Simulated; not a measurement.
# BPH4 (SMILES BP): methods side by side

BPH4: 6 atoms, total charge 0, spin state singlet. SMILES: `BP`. The coordinates come from a GFN2-xTB relaxation.

Quantity: the electronic atomisation energy, in eV. The values are calculated. Electronic energies at fixed atoms, without zero-point motion or spin-orbit coupling.

| level | kind | program | value (eV) | less FCI/STO-3G | CPU time (all runs) |
| --- | --- | --- | --- | --- | --- |
| HF/STO-3G | Hartree–Fock | unnamed code | 19.14 | -1.70 | 0.17 s |
| BLYP/STO-3G | GGA | unnamed code | 24.57 | +3.73 | 1.2 s |
| revPBE/STO-3G | GGA | unnamed code | 24.25 | +3.41 | 1.1 s |
| r2SCAN0/STO-3G | hybrid meta-GGA | unnamed code | 24.02 | +3.18 | 2.8 s |
| wB97M-V/STO-3G | range-separated hybrid | unnamed code | 25.05 | +4.21 | 10 s |
| wB97X/STO-3G | range-separated hybrid | unnamed code | 24.25 | +3.41 | 4.5 s |
| B2PLYP/STO-3G | double hybrid | unnamed code | 23.18 | +2.34 | 1.3 s |
| RPA@PBE/STO-3G | RPA | unnamed code | 20.90 | +0.06 | 1.5 s |
| CCSDTQ/STO-3G | coupled cluster or CI | unnamed code | 20.84 | 0.00 | 4.6 s |
| FCI/STO-3G | exact in the basis | unnamed code | 20.84 | 0.00 | 3.6 s |

FCI/STO-3G is exact within its basis and frozen core, so for wave-function methods in that basis the difference is their error; functionals converge differently with the basis, so for them it is only a difference. The values span 19.14 to 25.05 eV. All rows use very small basis sets, so none should be taken for the real molecule's value. Times are those of the runs behind each value, whatever else they computed, on shared processors: orders of magnitude only.

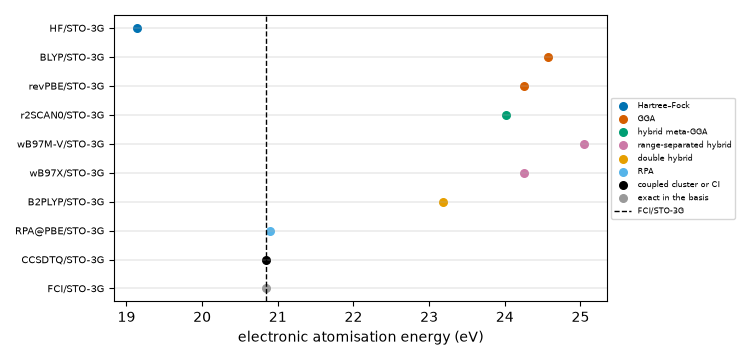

The values of the table, level by level.

Hardware used for the timed runs behind this: one thread of AMD EPYC 7R13 (Zen 3). The hosts were shared, and the program was a development build.
